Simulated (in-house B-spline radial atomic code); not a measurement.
U⁸⁺ (Z = 92, 84 electrons) in the configuration [Xe] 4f14 5d9 6s2 6p4 6d1 (high spin). Theory: non-relativistic LDA (Slater, VWN5), spin-polarised, spherical fractional occupations, point nucleus, basis-set limit (computed with an in-house B-spline radial code).

Wanted: the number of electrons inside radius r (solid) and the radial density 4πr²ρ (dashed).

The count levels off at 84 electrons. Half of them lie within 0.317 bohr, 90 % within 1.11 bohr and 99 % within 2.19 bohr. The radial density has minima at 0.021, 0.083 and 0.22 bohr, where the count stands at 1.9, 11.3 and 31.0; these part the shells that the density resolves.

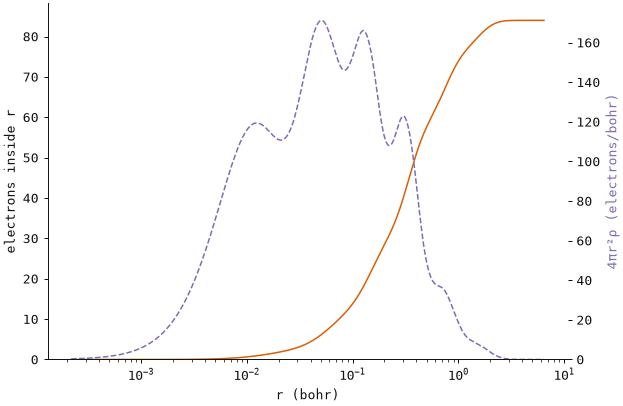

Cost: the run behind this took 0.12 s on one thread (processor not recorded).
